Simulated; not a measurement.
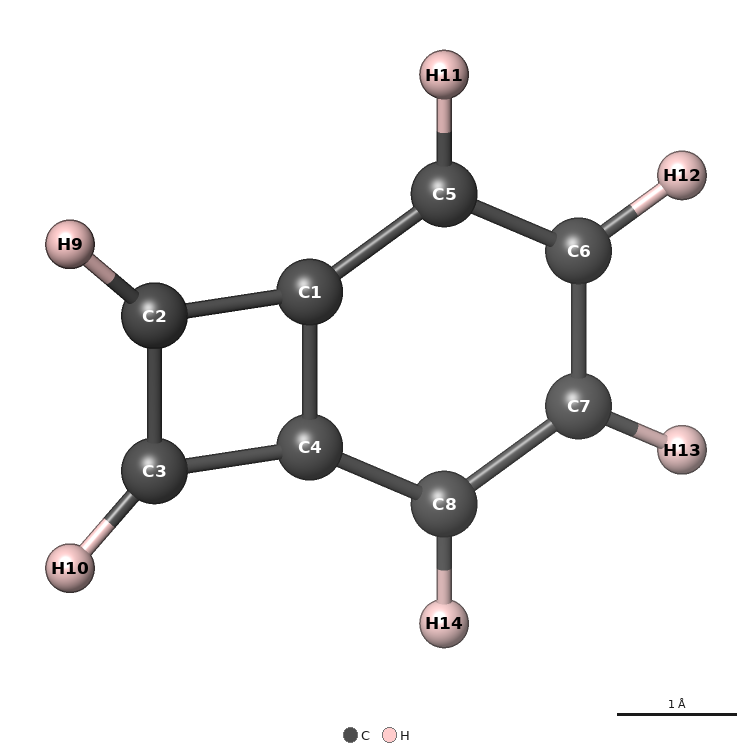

The species is neutral and a spin singlet. Geometry: a fixed input geometry, not necessarily a minimum. Basis: def2-SVP. Computed at fixed atoms with the program. R, U and RO name restricted, unrestricted and restricted open-shell orbitals; core potentials come with def2 and Stuttgart sets past Kr, some runs use density fitting (about 1 meV), and each entry rests on the lowest determinant that the runs found.

```xyz
14
charge 0, multiplicity 1
C     0.0000    0.7050    0.0000
C    -1.4100    0.7050    0.0000
C    -1.4100   -0.7050    0.0000
C     0.0000   -0.7050    0.0000
C     1.2211    1.4100    0.0000
C     2.4422    0.7050    0.0000
C     2.4422   -0.7050    0.0000
C     1.2211   -1.4100    0.0000
H    -2.1772    1.4722    0.0000
H    -2.1772   -1.4722    0.0000
H     1.2211    2.4950    0.0000
H     3.3818    1.2475    0.0000
H     3.3818   -1.2475    0.0000
H     1.2211   -2.4950    0.0000
```

Give total energies (hartree) and ⟨S²⟩ of the determinant for R-PBE0; R-ωB97X; RHF; U-PBE0; UHF.

```
 method  energy (Eh)  ⟨S²⟩
    RHF    -306.0756  0.00
    UHF    -306.1269  1.54
 R-PBE0    -307.7500  0.00
 U-PBE0    -307.7525  0.50
R-ωB97X    -308.0262  0.00
```
